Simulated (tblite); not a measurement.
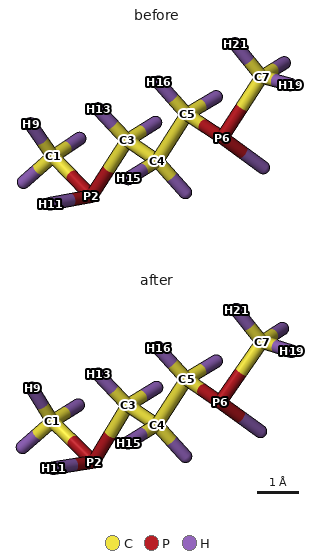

The structure of C₅H₁₄P₂ before (top) and after (bottom) a relaxation, at one scale.

A stick model, seen from a free direction.

These are results of GFN2-xTB geometry optimisation, gas phase in tblite 0.8.0, not measurements. 

Describe what moved and what it gained.

An H atom moves most after the best rigid fit: 0.088 Å. By element the largest moves are H 0.088 Å, P 0.075 Å, C 0.024 Å. Some distances before and after: C–P 1.831 → 1.853 Å, H–P 1.423 → 1.402 Å, C–P 1.851 → 1.864 Å, C–C 1.535 → 1.525 Å. Bond angles that change, for instance: C–P–H 98.5° → 95.0°, C–P–H 98.0° → 95.4°. The energy falls by 0.072 eV in 44 geometry steps.

Cost: the GFN2-xTB geometry optimisation behind this (21 atoms in its input) took 0.27 s of wall time on one thread of Arm Neoverse V2, with a peak memory of 0.18 GiB. The host was shared, so the time is rough.
